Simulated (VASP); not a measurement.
# BP (F-43m) under uniaxial stress along [001]

Strain engineering needs slopes: what does uniaxial stress along [001] do to the lattice and the band edges of BP?

Method: LDA; plane waves and PAW (B, P), in the first sound run; inputs show where later runs differ, in VASP 6.6.1.

## 1. Set-up

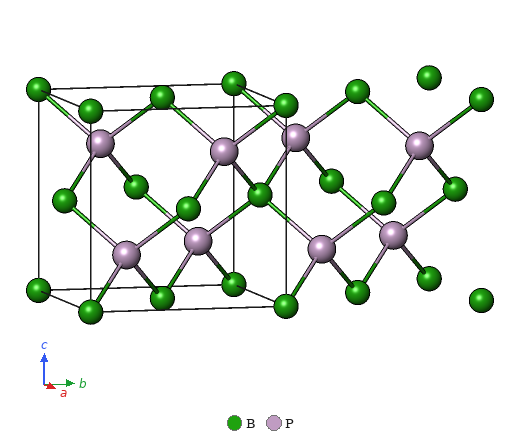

The starting structure, seen slightly off an axis (boron green, phosphorus pink). 1×2×1 cells are drawn. This picture shows the conventional cell, with its axes. Bonds to atoms that aren't drawn are left out. Some periodic images of atoms are drawn too.

## 2. Relax the crystal, LDA

The series starts from the cell that this level prefers, so that zero strain is near zero stress.

This step took 2 runs in a row; the last is shown.

Level: LDA; plane waves and PAW (B, P).

INCAR

```
SYSTEM = BP
PREC = Accurate
ENCUT = 480
EDIFF = 1E-07
NELM = 120
ISMEAR = 0
SIGMA = 0.02
LREAL = .FALSE.
ALGO = Normal
GGA = CA
NBANDS = 10
LASPH = .TRUE.
LORBIT = 11
LWAVE = .FALSE.
LCHARG = .FALSE.
KPAR = 16
IBRION = 2
NSW = 40
ISIF = 3
EDIFFG = -0.005
POTIM = 0.4
```

POSCAR

```
BP
1.0
    0.0000000000      2.2448005768      2.2448005768
    2.2448005768      0.0000000000      2.2448005768
    2.2448005768      2.2448005768      0.0000000000
B P
1 1
Direct
    0.0000000000      0.0000000000      0.0000000000
    0.2500000000      0.2500000000      0.2500000000
```

KPOINTS

```
Automatic mesh
0
Gamma
11 11 11
0 0 0
```

Potentials, in the order of the species: B and P (LDA family, release 64).

The run is started by

```console
> mpirun -np 16 vasp_std
```

Log:

```text
[banner, memory and clock lines left out]
running   16 mpi-ranks, on    1 nodes
[...]
|                                                                             |
|           W    W    AA    RRRRR   N    N  II  N    N   GGGG   !!!           |
|           W    W   A  A   R    R  NN   N  II  NN   N  G    G  !!!           |
|           W    W  A    A  R    R  N N  N  II  N N  N  G       !!!           |
|           W WW W  AAAAAA  RRRRR   N  N N  II  N  N N  G  GGG   !            |
|           WW  WW  A    A  R   R   N   NN  II  N   NN  G    G                |
|           W    W  A    A  R    R  N    N  II  N    N   GGGG   !!!           |
|                                                                             |
|     For optimal performance we recommend to set                             |
|       NCORE = 2 up to number-of-cores-per-socket                            |
|     NCORE specifies how many cores store one orbital (NPAR=cpu/NCORE).      |
|     This setting can greatly improve the performance of VASP for DFT.       |
[...]
|     Unfortunately you need to use the default for GW and RPA                |
|     calculations (for HF NCORE is supported but not extensively tested      |
|     yet).                                                                   |
|                                                                             |

 LDA part: xc-table for (Slater(with rela. corr.)+CA(PZ))
 , standard interpolation
 POSCAR, INCAR and KPOINTS ok, starting setup
[...]
entering main loop
       N       E                     dE             d eps       ncg     rms          rms(c)
DAV:   1     0.771284084364E+01    0.77128E+01   -0.39718E+03  1120   0.680E+02
DAV:   2    -0.147837503994E+02   -0.22497E+02   -0.21399E+02  1566   0.111E+02
DAV:   3    -0.152987166902E+02   -0.51497E+00   -0.51420E+00  1370   0.160E+01
DAV:   4    -0.153005216122E+02   -0.18049E-02   -0.18045E-02  1412   0.108E+00
[...]
DAV:  11    -0.143991051354E+02   -0.18619E-05   -0.59788E-06  1404   0.135E-02    0.373E-02
DAV:  12    -0.143991048169E+02    0.31847E-06   -0.19057E-06  1274   0.627E-03    0.890E-03
DAV:  13    -0.143991048240E+02   -0.70941E-08   -0.64783E-08   640   0.170E-03
   1 F= -.14399105E+02 E0= -.14399105E+02  d E =-.143991E+02
[...]
reached required accuracy - stopping structural energy minimisation
```

It took 1.6 s on 16 MPI ranks of AMD EPYC 9R45, shared host; peak memory 1.7 GiB.

The logs omit lines about the potential files and the build; timing stands in the text.

From OUTCAR (step 2):

```text
  Total        0.0006740      0.0006740      0.0006740     -0.0000000      0.0000000     -0.0000000
  in kB        0.0477291      0.0477291      0.0477291     -0.0000000      0.0000000     -0.0000000
  external PRESSURE =       0.0477291 kB  Pullay stress =       0.0000000 kB

 POSITION                                       TOTAL-FORCE (eV/Angst)
 -----------------------------------------------------------------------------------
      0.00000      0.00000      0.00000         0.000000     -0.000000     -0.000000
      1.12240      1.12240      1.12240        -0.000000      0.000000      0.000000
 -----------------------------------------------------------------------------------
    total drift:                                0.000000      0.000000      0.000000

  FREE ENERGIE OF THE ION-ELECTRON SYSTEM (eV)
  ---------------------------------------------------
  free  energy   TOTEN  =       -14.3991048240 eV

  energy  without entropy=      -14.3991048240  energy(sigma->0) =      -14.39910482

 reached required accuracy - stopping structural energy minimisation

[... 3 further parts left out ...]
[key lines of the parts left out:]
E-fermi :   7.8723
```

Read from the output:

| Property | Result |
| --- | --- |
| energy(sigma→0) of the program | -14.3991 eV |
| stress, compression positive | xx, yy, zz 0.00, 0.00, 0.00 GPa |
| volume | 22.624 Å³ |
| ionic steps | 1 |

## 3. Strain across the axis, LDA

One member in full: the axis is strained by -2 %, and the two directions across it are strained alike until their mean stress is under 0.012 GPa or five steps are spent.

This step took 3 runs, each at a new trial strain with the atoms of the one before; the last is shown.

Level: LDA; plane waves and PAW (B, P); cell typed or built by script.

INCAR: that of step 2 with these lines changed.

```diff
@@ -15,7 +15,7 @@
 LCHARG = .FALSE.
-KPAR = 16
-IBRION = 2
-NSW = 40
-ISIF = 3
-EDIFFG = -0.005
-POTIM = 0.4
+KPAR = 4
+IBRION = 1
+NSW = 25
+ISIF = 2
+EDIFFG = -0.004
+POTIM = 0.3
```

POSCAR

```
BP
1.0
    0.0000000000      2.2539189940      2.1999045650
    2.2539189940      0.0000000000      2.1999045650
    2.2539189940      2.2539189940      0.0000000000
B P
1 1
Direct
    0.0000000000      0.0000000000      0.0000000000
    0.2500000000      0.2500000000      0.2500000000
```

KPOINTS is that of step 2.

The run is started by

```console
> mpirun -np 4 vasp_std
```

Log:

```text
[banner, memory and clock lines left out]
running    4 mpi-ranks, on    1 nodes
[...]
LDA part: xc-table for (Slater(with rela. corr.)+CA(PZ))
 , standard interpolation
 POSCAR, INCAR and KPOINTS ok, starting setup
[...]
entering main loop
       N       E                     dE             d eps       ncg     rms          rms(c)
DAV:   1     0.635617927112E+01    0.63562E+01   -0.38656E+03  2528   0.677E+02
DAV:   2    -0.148147390607E+02   -0.21171E+02   -0.20480E+02  3648   0.110E+02
DAV:   3    -0.153180243854E+02   -0.50329E+00   -0.50246E+00  3096   0.155E+01
DAV:   4    -0.153199046768E+02   -0.18803E-02   -0.18800E-02  3134   0.108E+00
[...]
DAV:  11    -0.143897730576E+02   -0.18066E-05   -0.60195E-06  3094   0.135E-02    0.380E-02
DAV:  12    -0.143897727579E+02    0.29973E-06   -0.18578E-06  2856   0.623E-03    0.922E-03
DAV:  13    -0.143897727649E+02   -0.69452E-08   -0.60065E-08  1406   0.166E-03
   1 F= -.14389773E+02 E0= -.14389773E+02  d E =-.143898E+02
 BRION: g(F)=  0.856E-49 g(S)=  0.000E+00
 reached required accuracy - stopping structural energy minimisation
```

It took 4.6 s on 4 MPI ranks; peak memory 0.44 GiB.

Parts of OUTCAR (step 3):

```text
  Total       -0.0003393     -0.0003393      0.9052093      0.0000000      0.0000000      0.0000000
  in kB       -0.0243217     -0.0243217     64.8857255      0.0000000      0.0000000      0.0000000
  external PRESSURE =      21.6123607 kB  Pullay stress =       0.0000000 kB

 POSITION                                       TOTAL-FORCE (eV/Angst)
 -----------------------------------------------------------------------------------
      0.00000      0.00000      0.00000         0.000000      0.000000      0.000000
      1.12696      1.12696      1.09995        -0.000000     -0.000000     -0.000000
 -----------------------------------------------------------------------------------
    total drift:                                0.000000      0.000000     -0.000000

  FREE ENERGIE OF THE ION-ELECTRON SYSTEM (eV)
  ---------------------------------------------------
  free  energy   TOTEN  =       -14.3897727649 eV

  energy  without entropy=      -14.3897727649  energy(sigma->0) =      -14.38977276

[... 1 part as in an earlier step ...]

[... 3 further parts left out ...]
[key lines of the parts left out:]
E-fermi :   8.1761
```

Read from the output:

| Property | Result |
| --- | --- |
| energy(sigma→0) of the program | -14.3898 eV |
| stress, compression positive | xx, yy, zz 0.00, 0.00, 6.49 GPa |
| ionic steps | 1 |

## 4. Band edges, HSE06

Short lines in KPOINTS_OPT sample the zone centre along and across the axis, for masses, and the other valleys.

Level: HSE06; plane waves and PAW (B, P); cell typed or built by script.

INCAR

```
SYSTEM = BP
PREC = Accurate
ENCUT = 480
EDIFF = 1E-06
NELM = 100
ISMEAR = 0
SIGMA = 0.02
LREAL = .FALSE.
ALGO = Normal
LHFCALC = .TRUE.
AEXX = 0.25
GGA = PE
HFSCREEN = 0.2
LASPH = .TRUE.
NBANDS = 9
PRECFOCK = Fast
LWAVE = .FALSE.
LCHARG = .FALSE.
KPAR = 4
```

POSCAR is that of step 3.

KPOINTS

```
Automatic mesh
0
Gamma
6 6 6
0 0 0
```

KPOINTS_OPT

```
Line mode
6
Line-mode
Reciprocal
  0.00000000   0.00000000   0.00000000
  0.01750628   0.01750628   0.00000000

  0.00000000   0.00000000   0.00000000
 -0.00000000  -0.01793612  -0.01793612

  0.31000000   0.31000000   0.00000000
  0.50000000   0.50000000   0.00000000

  0.00000000   0.31000000   0.31000000
  0.00000000   0.50000000   0.50000000

  0.45000000   0.45000000   0.45000000
  0.50000000   0.50000000   0.50000000

  0.45000000   0.00000000   0.00000000
  0.50000000   0.00000000   0.00000000

  0.42500000   0.42500000   0.00000000
  0.42500000   0.44293612   0.01793612

  0.50000000   0.50000000   0.50000000
  0.48731725   0.51268275   0.50000000
```

The run is started by

```console
> mpirun -np 4 vasp_std
```

Log:

```text
[banner, memory and clock lines left out]
running    4 mpi-ranks, on    1 nodes
[...]
|                                                                             |
|               ----> ADVICE to this user running VASP <----                  |
|                                                                             |
|     You enforced a specific xc type in the INCAR file but a different       |
|     [... a line on the potential file left out ...]
|     I HOPE YOU KNOW WHAT YOU ARE DOING!                                     |
|                                                                             |

 LDA part: xc-table for (Slater+PW92), standard interpolation
 found WAVECAR, reading the header
 POSCAR, INCAR and KPOINTS ok, starting setup
[...]
reading WAVECAR
 the WAVECAR file was read successfully
 initial charge from wavefunction
 entering main loop
       N       E                     dE             d eps       ncg     rms          rms(c)
DAV:   1    -0.149629187143E+02   -0.14963E+02   -0.65693E-01   566   0.741E+00    0.359E+00
DAV:   2    -0.149664530824E+02   -0.35344E-02   -0.13217E-02   746   0.898E-01    0.236E+00
DAV:   3    -0.149655063056E+02    0.94678E-03   -0.50616E-04   749   0.163E-01    0.134E+00
DAV:   4    -0.149651584069E+02    0.34790E-03   -0.12178E-04   630   0.876E-02    0.750E-01
[...]
DAV:   8    -0.149649853570E+02    0.38936E-05   -0.14539E-06   398   0.111E-02    0.760E-02
DAV:   9    -0.149649843059E+02    0.10510E-05   -0.55824E-07   345   0.648E-03    0.429E-02
DAV:  10    -0.149649840001E+02    0.30579E-06   -0.20732E-07   306   0.392E-03
   1 F= -.14964984E+02 E0= -.14964984E+02  d E =-.439767E-12
 Start KPOINTS_OPT (optional k-point list driver)
k-point batch [1-30\48]
       N       E                     dE             ncg
DAV:   1     0.125942179747E+04   -0.47082E+04      548
DAV:   2     0.432314657965E+03   -0.82711E+03      892
DAV:   3     0.369690730873E+03   -0.62624E+02      660
DAV:   4     0.369361659259E+03   -0.32907E+00      750
DAV:   5     0.369357854537E+03   -0.38047E-02      824
DAV:   6     0.369357835737E+03   -0.18800E-04      809
DAV:   7     0.369357835651E+03   -0.85338E-07      701
k-point batch [31-48\48]
       N       E                     dE             ncg
DAV:   1     0.437623433423E+04   -0.53753E+04      324
DAV:   2     0.391096905874E+04   -0.46527E+03      428
DAV:   3     0.388542333065E+04   -0.25546E+02      443
DAV:   4     0.388526186022E+04   -0.16147E+00      488
DAV:   5     0.388526102491E+04   -0.83531E-03      504
DAV:   6     0.388526102289E+04   -0.20212E-05      480
DAV:   7     0.388526102288E+04   -0.45907E-08      456
```

The job ended after 2.1 min (4 MPI ranks; peak memory 0.89 GiB; 7.1 min of CPU time).

Parts of OUTCAR (step 4):

```text
  LATTYP: Found a body centered tetragonal cell.
 ALAT       =     3.1875228098
 C/A-ratio  =     1.3803223985

 Subroutine GETGRP returns: Found  8 space group operations
 (whereof  8 operations were pure point group operations)

The static configuration has the point symmetry D_2d.

 Found     30 irreducible k-points:

   k-points           NKPTS =     30   k-points in BZ     NKDIM =    216   number of bands    NBANDS=      9

   dimension x,y,z NGX =    24 NGY =   24 NGZ =   24
   dimension x,y,z NGXF=    48 NGYF=   48 NGZF=   48

   ENCUT  =  480.0 eV  35.28 Ry    5.94 a.u.   5.63  5.63  5.69*2*pi/ulx,y,z

   NELECT =       8.0000    total number of electrons

  exchange ACFDT corr.  =         0.00000000  see jH, gK, PRB 81, 115126

 E-fermi :   7.9351

 k-point     1 :       0.0000    0.0000    0.0000
  band No.  band energies     occupation
      1      -9.8252      2.00000
      2       7.6003      2.00000
      3       7.6003      2.00000
      4       7.8488      2.00000
      5      12.0236      0.00000
      6      12.1617      0.00000
      7      12.1617      0.00000
      8      17.0953      0.00000
      9      20.6490      0.00000

 k-point     2 :       0.1667    0.0000    0.0000
  band No.  band energies     occupation
      1      -9.2589      2.00000
      2       4.5250      2.00000
      3       6.8440      2.00000
      4       7.0641      2.00000
      5      12.7702      0.00000
      6      13.1275      0.00000
      7      13.1642      0.00000
      8      18.3069      0.00000
      9      19.6993      0.00000

  FREE ENERGIE OF THE ION-ELECTRON SYSTEM (eV)
  ---------------------------------------------------
  free  energy   TOTEN  =       -14.9649840001 eV

  energy  without entropy=      -14.9649840001  energy(sigma->0) =      -14.96498400

[... 2 parts as in an earlier step ...]

[... 7 further parts left out ...]
```

Read from the output:

| Property | Result |
| --- | --- |
| energy(sigma→0) of the program | -14.9650 eV |

## 5. All members

Hybrid runs start from orbitals of a short LDA run, not shown.

Runs beyond LDA use the data sets made with LDA; this shifts their levels slightly, and their total energies have another zero.

The other members went through these steps as far as the tables show, with the same cutoff and, step by step, the same mesh; 42 runs are not shown. The session took 1.3 core hours (wall time by ranks) on a shared machine.

| strain along the axis (%) | strain across the axis (%) | stress along the axis, tension positive (GPa) | energy above the unstrained row (meV/atom) | gap on the mesh, LDA (eV) |
| --- | --- | --- | --- | --- |
| -2.000 | 0.406 | -6.489 | 4.666 | 0.798 |
| -1.500 | 0.300 | -4.878 | 2.632 | 0.893 |
| -1.000 | 0.197 | -3.258 | 1.177 | 0.988 |
| -0.500 | 0.097 | -1.633 | 0.299 | 1.082 |
| 0 | 0.000 | -0.005 | 0.000 | 1.176 |
| 0.500 | -0.092 | 1.632 | 0.273 | 1.137 |
| 1.000 | -0.182 | 3.269 | 1.122 | 1.098 |
| 1.500 | -0.269 | 4.908 | 2.545 | 1.060 |
| 2.000 | -0.353 | 6.546 | 4.542 | 1.022 |

Slopes at zero strain, from cubics through all rows: strain ratio -0.190, stress over strain 327 GPa.

Band edges at HSE06, counted from the valence-band top at Γ, with one row partly withheld:

| strain along the axis (%) | gap (eV) | conduction band at Γ (eV) | Δ or X valley along z (eV) | Δ or X valley along x (eV) | L valley along [111] (eV) | L valley along [-111] (eV) | second valence level below the top (eV) | third valence level below the top (eV) |
| --- | --- | --- | --- | --- | --- | --- | --- | --- |
| -2.000 | 1.524 | 4.175 | 1.523 | 1.851 | 4.760 | 4.760 | 0.249 | 0.249 |
| -1.500 | ? | 4.233 | ? | 1.868 | 4.822 | 4.822 | 0.187 | 0.187 |
| -1.000 | 1.726 | 4.291 | 1.726 | 1.886 | 4.874 | 4.874 | 0.125 | 0.125 |
| -0.500 | 1.826 | 4.349 | 1.825 | 1.905 | 4.915 | 4.915 | 0.062 | 0.062 |
| 0 | 1.925 | 4.408 | 1.925 | 1.925 | 4.944 | 4.944 | 0.000 | 0.000 |
| 0.500 | 1.883 | 4.371 | 1.961 | 1.883 | 4.896 | 4.896 | 0.000 | 0.062 |
| 1.000 | 1.841 | 4.334 | 1.996 | 1.841 | 4.834 | 4.834 | 0.000 | 0.125 |
| 1.500 | 1.801 | 4.298 | 2.031 | 1.800 | 4.761 | 4.761 | 0.000 | 0.187 |
| 2.000 | 1.760 | 4.262 | 2.065 | 1.759 | 4.678 | 4.678 | 0.000 | 0.250 |

## 6. Working out the slope

The quantity to fit is the splitting of the Δ or X valleys (z less x) at HSE06: -0.327, -0.161, -0.080, 0.000, 0.078, 0.155, 0.231, 0.305 eV in the rows shown.

A least-squares parabola through the 8 rows shown, with d the strain along the axis less the strain across it, in %: E = − 0.001299 d² + 0.1329 d + 4.49e-6 (eV), r.m.s. residual 4.7e-5 eV.

At d = -1.800 this predicts -0.2434 eV.

## 7. Checking the prediction

The calculation gives -0.2435 eV, so the prediction is 0.0001 eV too high.

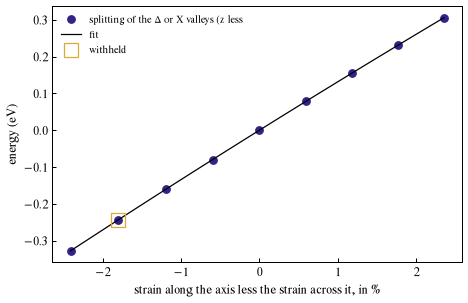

The rows, the fit and the withheld row.

The splitting is Ξu times d, with d as a fraction, so the linear term gives Ξu = 13.3 eV.

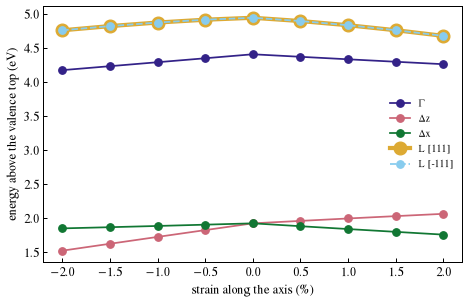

Conduction valleys at HSE06.

## 8. Outcome

```
Poisson ratio                                        : 0.190
Young's modulus along the axis                       : 327 GPa
gap of the unstrained cell, HSE06                    : 1.93 eV
shear deformation potential Ξu of the Δ or X valleys : 13.3 eV
error of the predicted row                           : 0.1 meV
valence shear potential |b|, HSE06                   : 3.49 eV
```

In words: As a check, the curvature of the energy gives 326 GPa for the same modulus (energy per volume = E/2 × strain²), 0 % from the slope of the stress. At HSE06 the lowest conduction valley is Δ or X throughout, and the gap runs between 1.52 and 1.93 eV. Without spin-orbit coupling the three valence levels split by 3|b| times the difference of the strains; the rows within 1 % give |b| = 3.49 eV. Hole masses are left out throughout, since the top bands are degenerate or cross in many series; of conduction masses, those of the Γ, L and (for Si and Ge under (001) strain) Δ valleys are kept where they change by under an eighth between rows. HSE06 ran on a coarser mesh than the semilocal levels. Spin-orbit coupling is left out at HSE06, so the valence splittings there lack it. Δ or X levels are the lowest on their line, refined by a parabola unless they lie at X; the gap is read from all points sampled and can differ from the lowest valley by some meV, or by tens of meV where strain moves the valence top off Γ. Temperature, zero-point motion and excitons are left out.

[Lines on the potential files, build, host, timing and source positions are cut from VASP's logs without a mark.]

[Logs are printed without paths, hosts, clocks, repeated set-up lines and the standing remarks that a program may print on its own settings, such as how far it seeks lower states.]

[Hosts, paths, dates, database ids (printed as entryN), source tags and the programs' standing remarks are cut or masked in the printed files.]

[In band tables of VASP the shares of atoms and orbitals are scaled to a sum of 1 inside the atoms' spheres.]
